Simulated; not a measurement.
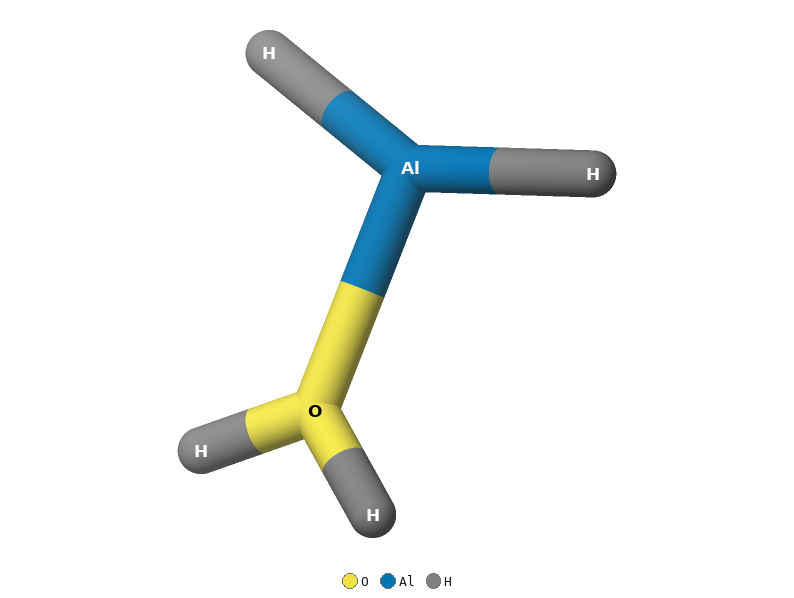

The species has charge +1 and is a spin singlet. Computed geometry: PBE0-D4/def2-TZVP optimisation. No frequency run is at hand to confirm it as a minimum. Method: RKS PBE0-D4/def2-TZVPP.

What does the calculation give?

The species is AlH₄O⁺ (`[OH2+][AlH2]`).
- HOMO energy (Kohn–Sham orbital): −14.47 eV
- LUMO energy (Kohn–Sham orbital): −6.58 eV
- HOMO–LUMO gap: 7.89 eV

Cost: the PBE0-D4/def2-TZVPP run behind this (6 atoms in its input) took 1.1 s (wall time) on 2 threads of Arm Neoverse V2. The host was shared with other jobs. The program was a development build.
